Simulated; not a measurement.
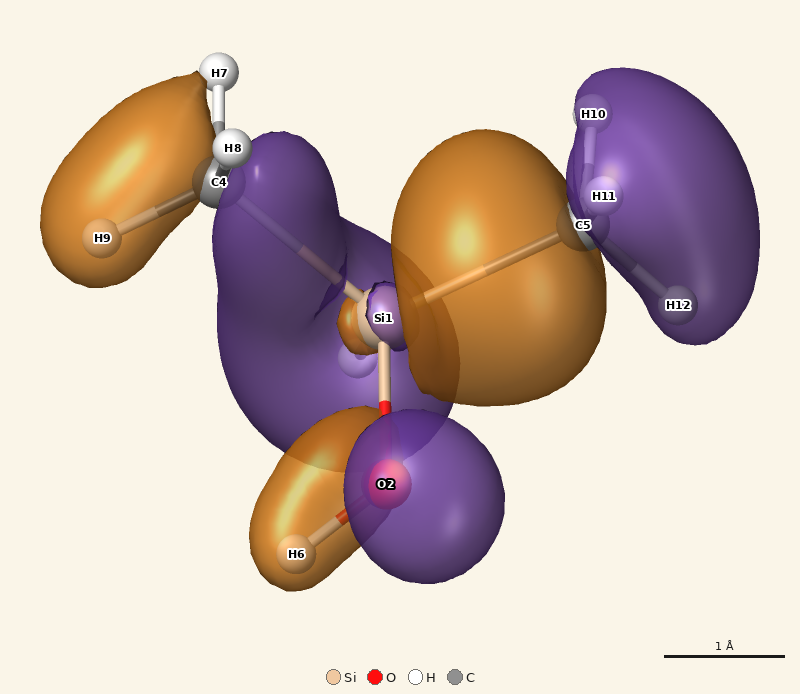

The picture shows: C$_{2}$H$_{8}$OSi. The HOMO−1 at ±0.1 Å⁻³ᐟ² (orange and purple are the two phases), seen across its widest extent.

The reactant side of a reaction path; geometry: PBE0-D4/def2-TZVP.

Theory: RKS PBE0-D4/def2-TZVPP.

The calculation's input:

```
crystal:
  periodic: [false, false, false]
  atoms:
    - {symbol: Si, position_ang: [-0.483151, -0.219390, 0.099579]}
    - {symbol: O, position_ang: [-0.513656, -1.795630, -0.406023]}
    - {symbol: H, position_ang: [-1.772033, 0.113611, 0.780102]}
    - {symbol: C, position_ang: [0.905668, 0.081478, 1.309594]}
    - {symbol: C, position_ang: [-0.287991, 0.801143, -1.440496]}
    - {symbol: H, position_ang: [-0.698230, -2.468108, 0.249832]}
    - {symbol: H, position_ang: [0.916042, 1.127015, 1.630977]}
    - {symbol: H, position_ang: [1.875126, -0.144570, 0.857850]}
    - {symbol: H, position_ang: [0.797205, -0.536635, 2.204927]}
    - {symbol: H, position_ang: [-0.273486, 1.867608, -1.201173]}
    - {symbol: H, position_ang: [0.646320, 0.554223, -1.951153]}
    - {symbol: H, position_ang: [-1.111813, 0.619155, -2.134018]}
basis:
  gaussian: {orbitals: def2-TZVPP}
hamiltonian: {xc: pbe0, dispersion: d4}
output: {orbitals: {seedname: orbitals}}
```

Run with:

```sh
dft run in.yaml --threads 4 --pin off --events-out ev --progress --plain --max-ram 9574MiB
```

What is the character of this orbital?

By Hirshfeld shares it lies mainly on C5 (about 30 %), Si1 (about 25 %), H3 (about 15 %), O2 (about 10 %) and C4 (about 5 %). Its energy is −8.58 eV.

Timing: the PBE0-D4/def2-TZVPP run behind this (12 atoms in its input) took 2.5 s of wall time on 4 threads of Arm Neoverse V1. The host was shared with other jobs. The program was a development build.
